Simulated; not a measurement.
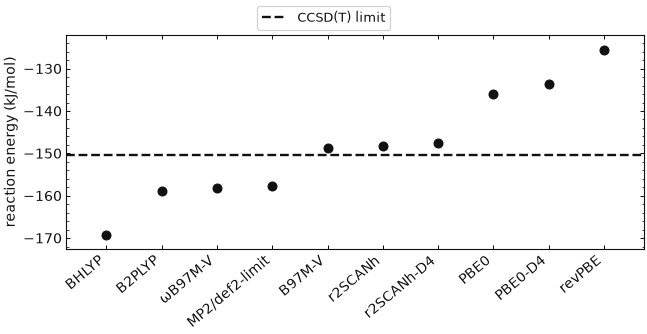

Electronic reaction energy of CH₅BOSi (B[SiH]1CO1) + HF (F) → CH₃FOSi (F[SiH]1CO1) + BH₃ (B) (SMILES in brackets) at several levels (functionals in def2-TZVPP unless a basis is named), isolated molecules at PBE0-D4 triple-zeta geometries, minima by their frequencies, no zero-point or thermal terms. The line is frozen-core CCSD(T) at the basis limit (MP2 extrapolated from triple and quadruple zeta, plus CCSD(T) less MP2 in a smaller set). B2PLYP holds a correlation term that converges slowly with the basis, so part of the distance to the limit is basis error. No dispersion term is added to BHLYP, B2PLYP, r2SCANh, PBE0 and revPBE.

Which level comes closest to the line (CCSD(T) limit), and which misses most?

Answer. Closest B97M-V (−148.8 kJ/mol), against −150.5 kJ/mol; farthest revPBE (−125.5 kJ/mol).

What do zero-point energy and temperature add?

Answer. Zero-point change −0.6 kJ/mol; at 298.15 K and 1 bar the CCSD(T) limit plus thermal terms gives an enthalpy of reaction of −152.8 and a free energy of −151.4 kJ/mol (harmonic PBE0-D4 modes, ideal gas).
